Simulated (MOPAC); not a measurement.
**Frequency calculation of B2O2**

B2O2 (diboron dioxide), SMILES O=BB=O, computed with PM6, closed shell (MOPAC 23.2.5).

The geometry was optimised with PM6.

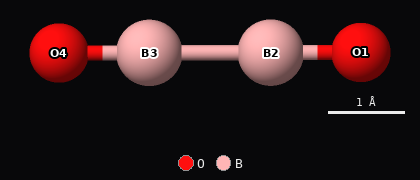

Fig. 1: The input geometry (ball-and-stick view, seen at a tilt; atoms are numbered from 1 in the order of the input). Bond lengths as drawn: B–B 1.60 Å and B–O 1.19 Å.

**Input file (calc.mop)**
```
PM6 THERMO FORCE AUX(PRECISION=6) THREADS=1
PM6 frequencies

O     -0.734978 1     0.449099 1     1.796495 1
B     -0.295496 1     0.179830 1     0.723820 1
B      0.296593 1    -0.182730 1    -0.720467 1
O      0.736121 1    -0.451862 1    -1.793158 1
```

Hardware: 1 thread of Arm Neoverse N1, 54 GiB of memory available, shared host.

Launched with:
```bash
mopac calc.mop
```

**What the program printed**
```
MOPAC v23.2.5
PM6 CALCULATION RESULTS

 *  PM6        - The PM6 Hamiltonian to be used
 *  FORCE      - FORCE CALCULATION SPECIFIED
 *  THREADS=1  - MULTI-THREADING NOT USED
 *  AUX        - OUTPUT AUXILIARY INFORMATION
 *  THERMO     - THERMODYNAMIC QUANTITIES TO BE CALCULATED
PM6 THERMO FORCE AUX(PRECISION=6) THREADS=1
 PM6 frequencies

   ATOM   CHEMICAL          X               Y               Z
  NUMBER   SYMBOL      (ANGSTROMS)     (ANGSTROMS)     (ANGSTROMS)

     1       O         -0.73497800  *   0.44909900  *   1.79649500  *
     2       B         -0.29549600  *   0.17983000  *   0.72382000  *
     3       B          0.29659300  *  -0.18273000  *  -0.72046700  *
     4       O          0.73612100  *  -0.45186200  *  -1.79315800  *

          CARTESIAN COORDINATES

    NO.       ATOM           X           Y           Z

     1         O         -0.7350      0.4491      1.7965
     2         B         -0.2955      0.1798      0.7238
     3         B          0.2966     -0.1827     -0.7205
     4         O          0.7361     -0.4519     -1.7932

           Empirical Formula: O2 B2  =     4 atoms

      MOLECULAR POINT GROUP   :   D*h

      RHF CALCULATION, NO. OF DOUBLY OCCUPIED LEVELS = 9

          HEAT OF FORMATION =    -109.430895 KCALS/MOLE

          CARTESIAN COORDINATE DERIVATIVES

   NUMBER  ATOM         X            Y            Z

     1       O      0.000348     0.008440     0.000756
     2       B     -0.001442    -0.020126    -0.004391
     3       B      0.000657     0.018983     0.007774
     4       O      0.000437    -0.007296    -0.004139

 DIPOLE           X         Y         Z       TOTAL
 POINT-CHG.    -0.000    -0.000     0.000     0.000
 HYBRID         0.000    -0.000     0.000     0.000
 SUM           -0.000    -0.000     0.000     0.000

          GRADIENT NORM =   0.03147

          MOLECULAR WEIGHT =   53.62

          ROTATIONAL CONSTANTS IN CM(-1)

          A =    0.00000000   B =    0.11975557   C =    0.11975557

           PRINCIPAL MOMENTS OF INERTIA IN UNITS OF 10**(-40)*GRAM-CM**2

          A =        0.0000   B =      233.7491   C =      233.7491

          ORIENTATION OF MOLECULE IN FORCE CALCULATION

    NO.       ATOM         X         Y         Z

     1          O      -1.9913   -0.0002    0.0000
     2          B      -0.8012   -0.0002    0.0000
     3          B       0.8012    0.0002    0.0000
     4          O       1.9913    0.0002   -0.0001

    FIRST DERIVATIVES WILL BE USED IN THE CALCULATION OF SECOND DERIVATIVES

          ESTIMATED TIME TO COMPLETE CALCULATION =        0.09 SECONDS

    FOR POINT-GROUP D*h  THERE ARE 120 UNIQUE SYMMETRY FUNCTIONS.

 STEP:   1 TIME =     0.00 SECS, INTEGRAL =      0.00 TIME LEFT: 172800.00
 STEP:   2 TIME =     0.00 SECS, INTEGRAL =      0.00 TIME LEFT: 172799.99
 STEP:   3 TIME =     0.00 SECS, INTEGRAL =      0.01 TIME LEFT: 172799.99
 STEP:   4 TIME =     0.00 SECS, INTEGRAL =      0.01 TIME LEFT: 172799.99
 STEP:   5 TIME =     0.00 SECS, INTEGRAL =      0.01 TIME LEFT: 172799.98
 STEP:   6 TIME =     0.00 SECS, INTEGRAL =      0.01 TIME LEFT: 172799.98
 STEP:   7                       INTEGRAL =      0.01 TIME LEFT: 172799.98
 STEP:   8                       INTEGRAL =      0.01 TIME LEFT: 172799.98
 STEP:   9                       INTEGRAL =      0.01 TIME LEFT: 172799.98
 STEP:  10                       INTEGRAL =      0.01 TIME LEFT: 172799.98
 STEP:  11                       INTEGRAL =      0.01 TIME LEFT: 172799.98
 STEP:  12                       INTEGRAL =      0.01 TIME LEFT: 172799.98

(To convert to Hartree/Bohr^2, multiply by (10^(-21) x N x a0^2)/(4.184 x 627.51) =  0.0642)

           FORCE MATRIX IN MILLIDYNES/ANGSTROM

                  O  1       B  2       B  3       O  4
 ------------------------------------------------------
     O    1  13.078606
     B    2  12.920315  16.915854
     B    3   0.324490   3.997631  16.915854
     O    4   0.098968   0.324448  12.920315  13.078606

          HEAT OF FORMATION =    -109.430895 KCALS/MOLE

          ZERO POINT ENERGY       8.604 KCAL/MOL

           NORMAL COORDINATE ANALYSIS (Total motion = 1 Angstrom)

   Root No.       1         2         3         4         5         6         7

                 1 Piu     1 Piu     1 Pig     1 Pig     1 Sig     1 Siu     2 Sig

                 213.7     213.7     516.3     516.3     654.3    1848.8    2055.8

           1    0.0000   -0.0000   -0.0000    0.0000    0.2922   -0.2016    0.1623
           2   -0.2016   -0.0010    0.1069    0.0009    0.0000   -0.0000    0.0000
           3    0.0010   -0.2016   -0.0009    0.1069   -0.0000    0.0000   -0.0000
           4   -0.0000    0.0000    0.0000   -0.0000    0.2078    0.2984   -0.3377
           5    0.2984    0.0016   -0.3931   -0.0033    0.0000    0.0000   -0.0000
           6   -0.0016    0.2984    0.0033   -0.3931   -0.0000   -0.0000    0.0000
           7   -0.0000    0.0000   -0.0000    0.0000   -0.2078    0.2984    0.3377
           8    0.2984    0.0016    0.3931    0.0033   -0.0000    0.0000    0.0000
           9   -0.0016    0.2984   -0.0033    0.3931    0.0000   -0.0000   -0.0000
          10    0.0000   -0.0000    0.0000   -0.0000   -0.2922   -0.2016   -0.1623
          11   -0.2016   -0.0010   -0.1069   -0.0009   -0.0000   -0.0000   -0.0000
          12    0.0010   -0.2016    0.0009   -0.1069    0.0000    0.0000    0.0000

           MASS-WEIGHTED COORDINATE ANALYSIS (NORMAL COORDINATES)

   Root No.       1         2         3         4         5         6         7

                 1 Piu     1 Piu     1 Pig     1 Pig     1 Sig     1 Siu     2 Sig

                 213.7     213.7     516.3     516.3     654.3    1848.8    2055.8

           1    0.0000   -0.0000   -0.0000    0.0000    0.6104   -0.4490    0.3569
           2   -0.4490    0.0054    0.2220   -0.0031    0.0001   -0.0000    0.0000
           3   -0.0054   -0.4490    0.0031    0.2220   -0.0000    0.0000   -0.0000
           4   -0.0001    0.0000    0.0001   -0.0000    0.3569    0.5463   -0.6104
           5    0.5462   -0.0066   -0.6713    0.0093    0.0000    0.0001   -0.0001
           6    0.0066    0.5462   -0.0093   -0.6713   -0.0000   -0.0000    0.0000
           7   -0.0001    0.0000   -0.0001    0.0000   -0.3569    0.5463    0.6104
           8    0.5462   -0.0066    0.6713   -0.0093   -0.0000    0.0001    0.0001
           9    0.0066    0.5462    0.0093    0.6713    0.0000   -0.0000   -0.0000
          10    0.0000   -0.0000    0.0000   -0.0000   -0.6104   -0.4490   -0.3569
          11   -0.4490    0.0054   -0.2220    0.0031   -0.0001   -0.0001   -0.0000
          12   -0.0054   -0.4490   -0.0031   -0.2220    0.0000    0.0000    0.0000

          DESCRIPTION OF VIBRATIONS

 VIBRATION          2    1Piu        ATOM PAIR     ENERGY CONTRIBUTION    RADIAL
 FREQUENCY           213.70         O 1 -- B 2         +44.8% (123.3%)      0.0%
 TRANSITION DIPOLE   1.9244         B 3 -- O 4         +44.8% (123.3%)      0.0%
 TRAVEL (Ang.)       0.3128         B 2 -- B 3         +10.5% ( 59.7%)      0.0%
 REDUCED MASS        3.2256
 EFFECTIVE MASS     12.7804
 FORCE CONSTANT      0.0868

 VIBRATION          4    1Pig        ATOM PAIR     ENERGY CONTRIBUTION    RADIAL
 FREQUENCY           516.26         B 2 -- B 3         +58.6% ( 90.1%)      0.0%
 TRANSITION DIPOLE   0.0000         B 3 -- O 4         +20.7% ( 53.6%)      0.0%
 TRAVEL (Ang.)       0.1709         O 1 -- B 2         +20.7% ( 53.6%)      0.0%
 REDUCED MASS        4.4694
 EFFECTIVE MASS     11.2779
 FORCE CONSTANT      0.7018

 VIBRATION          5    1Sig        ATOM PAIR     ENERGY CONTRIBUTION    RADIAL
 FREQUENCY           654.27         B 2 -- B 3         +76.4% (139.3%)    100.0%
 TRANSITION DIPOLE   0.0000         O 1 -- B 2         +11.8% ( 54.8%)    100.0%
 TRAVEL (Ang.)       0.1466         B 3 -- O 4         +11.8% ( 54.8%)    100.0%
 REDUCED MASS        4.7934
 EFFECTIVE MASS     15.5314
 FORCE CONSTANT      1.2089

 VIBRATION          6    1Siu        ATOM PAIR     ENERGY CONTRIBUTION    RADIAL
 FREQUENCY          1848.81         O 1 -- B 2         +37.8% ( 74.3%)    100.0%
 TRANSITION DIPOLE   5.4636         B 3 -- O 4         +37.8% ( 74.3%)    100.0%
 TRAVEL (Ang.)       0.1063         B 2 -- B 3         +24.4% ( 59.7%)      0.0%
 REDUCED MASS        3.2256
 EFFECTIVE MASS     12.7804
 FORCE CONSTANT      6.4960

 VIBRATION          7    2Sig        ATOM PAIR     ENERGY CONTRIBUTION    RADIAL
 FREQUENCY          2055.81         B 2 -- B 3         +39.1% ( 75.8%)    100.0%
 TRANSITION DIPOLE   0.0000         B 3 -- O 4         +30.4% ( 66.9%)    100.0%
 TRAVEL (Ang.)       0.0965         O 1 -- B 2         +30.4% ( 66.9%)    100.0%
 REDUCED MASS        3.5209
 EFFECTIVE MASS     12.0457
 FORCE CONSTANT      8.7674

      SYMMETRY NUMBER FOR POINT-GROUP D*h =  2

          SYSTEM IS A GROUND STATE

 PM6 frequencies

          MOLECULE IS LINEAR

          THERE ARE  7 GENUINE VIBRATIONS IN THIS SYSTEM
          THIS THERMODYNAMICS CALCULATION IS LIMITED TO
          MOLECULES WHICH HAVE NO INTERNAL ROTATIONS

                    CALCULATED THERMODYNAMIC PROPERTIES
                                          *
   TEMP. (K)   PARTITION FUNCTION   H.O.F.    ENTHALPY  HEAT CAPACITY ENTROPY
                                   KCAL/MOL   CAL/MOLE    CAL/K/MOL  CAL/K/MOL

 298.00  VIB.     0.2997D+01                  1026.7310     7.0158     5.6263
         ROT.     0.8648D+03                   592.1869     1.9872    15.4256
         INT.     0.2591D+04                  1618.9179     9.0031    21.0519
         TRA.     0.3796D+27                  1480.4672     4.9680    37.8579
         TOT.                     -109.431    3099.3851    13.9711    58.9098

 200.00  VIB.     0.1720D+01                   425.4329     5.0861     3.2051
         ROT.     0.5804D+03                   397.4409     1.9872    14.6331
         INT.     0.9984D+03                   822.8738     7.0733    17.8383
         TRA.     0.2087D+27                   993.6021     4.9680    35.8768
         TOT.                     -110.714    1816.4759    12.0414    53.7150

 210.00  VIB.     0.1816D+01                   477.5362     5.3325     3.4593
         ROT.     0.6094D+03                   417.3129     1.9872    14.7301
         INT.     0.1106D+04                   894.8491     7.3197    18.1894
         TRA.     0.2245D+27                  1043.2822     4.9680    36.1192
         TOT.                     -110.592    1938.1313    12.2877    54.3086

 220.00  VIB.     0.1918D+01                   532.0412     5.5665     3.7128
         ROT.     0.6384D+03                   437.1849     1.9872    14.8225
         INT.     0.1225D+04                   969.2262     7.5537    18.5354
         TRA.     0.2408D+27                  1092.9623     4.9680    36.3503
         TOT.                     -110.468    2062.1885    12.5217    54.8856

 230.00  VIB.     0.2028D+01                   588.8262     5.7885     3.9652
         ROT.     0.6674D+03                   457.0570     1.9872    14.9109
         INT.     0.1354D+04                  1045.8832     7.7757    18.8761
         TRA.     0.2574D+27                  1142.6424     4.9680    36.5711
         TOT.                     -110.342    2188.5256    12.7437    55.4472

 240.00  VIB.     0.2146D+01                   647.7720     5.9987     4.2160
         ROT.     0.6965D+03                   476.9290     1.9872    14.9954
         INT.     0.1494D+04                  1124.7010     7.9860    19.2115
         TRA.     0.2743D+27                  1192.3226     4.9680    36.7826
         TOT.                     -110.213    2317.0235    12.9540    55.9940

 250.00  VIB.     0.2271D+01                   708.7637     6.1978     4.4650
         ROT.     0.7255D+03                   496.8011     1.9872    15.0766
         INT.     0.1648D+04                  1205.5647     8.1850    19.5416
         TRA.     0.2917D+27                  1242.0027     4.9680    36.9854
         TOT.                     -110.083    2447.5674    13.1530    56.5269

 260.00  VIB.     0.2405D+01                   771.6917     6.3861     4.7118
         ROT.     0.7545D+03                   516.6731     1.9872    15.1545
         INT.     0.1814D+04                  1288.3648     8.3733    19.8663
         TRA.     0.3093D+27                  1291.6828     4.9680    37.1802
         TOT.                     -109.950    2580.0476    13.3413    57.0465

 270.00  VIB.     0.2547D+01                   836.4525     6.5644     4.9562
         ROT.     0.7835D+03                   536.5451     1.9872    15.2295
         INT.     0.1996D+04                  1372.9977     8.5516    20.1857
         TRA.     0.3274D+27                  1341.3629     4.9680    37.3677
         TOT.                     -109.816    2714.3605    13.5196    57.5534

 280.00  VIB.     0.2699D+01                   902.9489     6.7333     5.1980
         ROT.     0.8125D+03                   556.4172     1.9872    15.3018
         INT.     0.2193D+04                  1459.3661     8.7205    20.4997
         TRA.     0.3457D+27                  1391.0430     4.9680    37.5484
         TOT.                     -109.680    2850.4090    13.6886    58.0481

 290.00  VIB.     0.2860D+01                   971.0902     6.8935     5.4371
         ROT.     0.8415D+03                   576.2892     1.9872    15.3715
         INT.     0.2407D+04                  1547.3794     8.8807    20.8086
         TRA.     0.3644D+27                  1440.7231     4.9680    37.7227
         TOT.                     -109.542    2988.1025    13.8487    58.5313

 300.00  VIB.     0.3032D+01                  1040.7926     7.0457     5.6734
         ROT.     0.8706D+03                   596.1613     1.9872    15.4389
         INT.     0.2639D+04                  1636.9539     9.0329    21.1122
         TRA.     0.3834D+27                  1490.4032     4.9680    37.8911
         TOT.                     -109.403    3127.3571    14.0009    59.0034

 310.00  VIB.     0.3213D+01                  1111.9786     7.1904     5.9068
         ROT.     0.8996D+03                   616.0333     1.9872    15.5040
         INT.     0.2891D+04                  1728.0119     9.1776    21.4108
         TRA.     0.4027D+27                  1540.0833     4.9680    38.0540
         TOT.                     -109.262    3268.0952    14.1456    59.4648

 320.00  VIB.     0.3406D+01                  1184.5772     7.3283     6.1372
         ROT.     0.9286D+03                   635.9054     1.9872    15.5671
         INT.     0.3163D+04                  1820.4825     9.3155    21.7044
         TRA.     0.4224D+27                  1589.7634     4.9680    38.2118
         TOT.                     -109.120    3410.2459    14.2835    59.9161

 330.00  VIB.     0.3610D+01                  1258.5231     7.4599     6.3648
         ROT.     0.9576D+03                   655.7774     1.9872    15.6283
         INT.     0.3457D+04                  1914.3005     9.4471    21.9931
         TRA.     0.4423D+27                  1639.4435     4.9680    38.3646
         TOT.                     -108.977    3553.7440    14.4151    60.3577

 340.00  VIB.     0.3826D+01                  1333.7568     7.5859     6.5894
         ROT.     0.9866D+03                   675.6494     1.9872    15.6876
         INT.     0.3775D+04                  2009.4063     9.5731    22.2770
         TRA.     0.4626D+27                  1689.1236     4.9680    38.5130
         TOT.                     -108.832    3698.5299    14.5411    60.7899

 350.00  VIB.     0.4055D+01                  1410.2241     7.7067     6.8110
         ROT.     0.1016D+04                   695.5215     1.9872    15.7452
         INT.     0.4118D+04                  2105.7456     9.6939    22.5562
         TRA.     0.4831D+27                  1738.8037     4.9680    38.6570
         TOT.                     -108.686    3844.5493    14.6619    61.2132

 360.00  VIB.     0.4296D+01                  1487.8755     7.8228     7.0298
         ROT.     0.1045D+04                   715.3935     1.9872    15.8012
         INT.     0.4488D+04                  2203.2690     9.8100    22.8309
         TRA.     0.5040D+27                  1788.4838     4.9680    38.7969
         TOT.                     -108.539    3991.7528    14.7780    61.6279

 370.00  VIB.     0.4551D+01                  1566.6659     7.9346     7.2456
         ROT.     0.1074D+04                   735.2656     1.9872    15.8556
         INT.     0.4887D+04                  2301.9315     9.9218    23.1013
         TRA.     0.5251D+27                  1838.1639     4.9680    38.9330
         TOT.                     -108.390    4140.0954    14.8898    62.0343

 380.00  VIB.     0.4821D+01                  1646.5543     8.0425     7.4587
         ROT.     0.1103D+04                   755.1376     1.9872    15.9086
         INT.     0.5316D+04                  2401.6919    10.0297    23.3673
         TRA.     0.5466D+27                  1887.8440     4.9680    39.0655
         TOT.                     -108.241    4289.5360    14.9977    62.4328

 390.00  VIB.     0.5105D+01                  1727.5034     8.1468     7.6689
         ROT.     0.1132D+04                   775.0097     1.9872    15.9602
         INT.     0.5777D+04                  2502.5131    10.1340    23.6292
         TRA.     0.5683D+27                  1937.5242     4.9680    39.1946
         TOT.                     -108.090    4440.0372    15.1020    62.8238

 400.00  VIB.     0.5404D+01                  1809.4791     8.2478     7.8765
         ROT.     0.1161D+04                   794.8817     1.9872    16.0106
         INT.     0.6273D+04                  2604.3608    10.2350    23.8870
         TRA.     0.5903D+27                  1987.2043     4.9680    39.3204
         TOT.                     -107.939    4591.5650    15.2030    63.2074

   *: NOTE: HEATS OF FORMATION ARE RELATIVE TO THE
            ELEMENTS IN THEIR STANDARD STATE AT 298K
              (=  Standard Enthalpy of Formation).

            Hvib:  Zero-point energy is not included.
                   frequencies of less than zero cm-1 are not included.
            Hrot = (3/2)RT
            Htra = (3/2)RT + pV = (5/2)RT

            Heat capacity is Cp, not Cv

           FORCE CONSTANT IN CARTESIAN COORDINATES (Millidynes/A)

    ATOM   CHEMICAL       X               Y               Z
   NUMBER   SYMBOL  FORCE CONSTANT  FORCE CONSTANT  FORCE CONSTANT

      1       O       13.075076        0.211685        0.211685
      2       B       16.873047        0.851449        0.851449
      3       B       16.873047        0.851449        0.851449
      4       O       13.075076        0.211685        0.211685

 *                    *
 * JOB ENDED NORMALLY *
 *                    *

 TOTAL JOB TIME:             0.02 SECONDS

 == MOPAC DONE ==
```

**Key numbers**

- outcome: converged
- heat of formation: −109.43 kcal/mol
- basis functions: 16
- zero-point energy: 0.013712 hartree
- wavenumbers, lowest and highest: 214 and 2056 cm⁻¹
- peak memory: 0.084 GiB

**Notes**

MOPAC's energies along a path are heats of formation.
